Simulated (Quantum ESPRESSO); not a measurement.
# Dipole at the next field: Ta2NOF MXene, 1 layer

Method. Quantum ESPRESSO 7.5, PBEsol, GBRV ultrasoft; sawtooth field along the normal with dipole correction, ions clamped, threshold 1e-9 Ry; cell area 8.676 Å².

```
field (V/Å)  dipole (e Å a cell)
          0             −0.04938
        0.1             −0.02348
        0.2              0.00235
```

**Question.** What is the dipole at 0.3 V/Å, and what electrostatic thickness 4πα/A follows from the rows?

**Fit.** The slope is (0.00235 − (−0.04938))/0.2 = 0.2586 e Å²/V, so 4πα/A = 180.95 × 0.2586/8.676 = 5.39 Å. Linear response gives p = −0.04938 + 0.2586 × (0.3) = 0.02821 e Å; a parabola through the three rows gives 0.02811.

**The withheld run.** p = 0.02831 e Å. The line misses by 0.1 % of the induced dipole and the parabola by 0.3 %. The response is linear over this range.

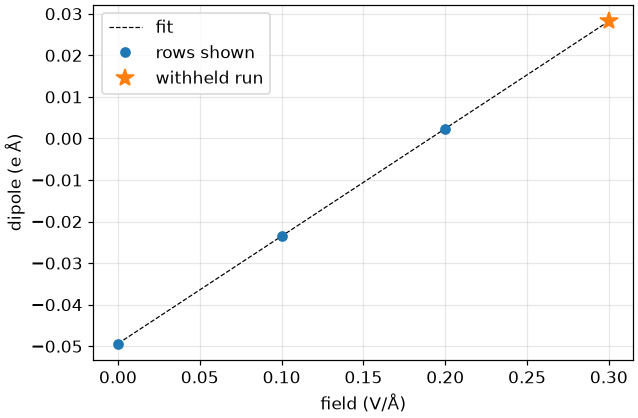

The rows shown, the fit and the withheld run.

Caveats: Electrons alone respond; local and semilocal functionals tend to overscreen.

Measured cost of this study's runs, whether or not they are used above (Quantum ESPRESSO's pw.x, SCF, PBEsol, Ta2NOF, 5 atoms, k-mesh 12×12×1, cutoff 40 Ry): 4 runs, 58 to 74 s each, on 4 MPI ranks of Arm Neoverse V2, shared host.

[Logs are printed without paths, hosts, clocks, repeated set-up lines and the standing remarks that a program may print on its own settings, such as how far it seeks lower states.]
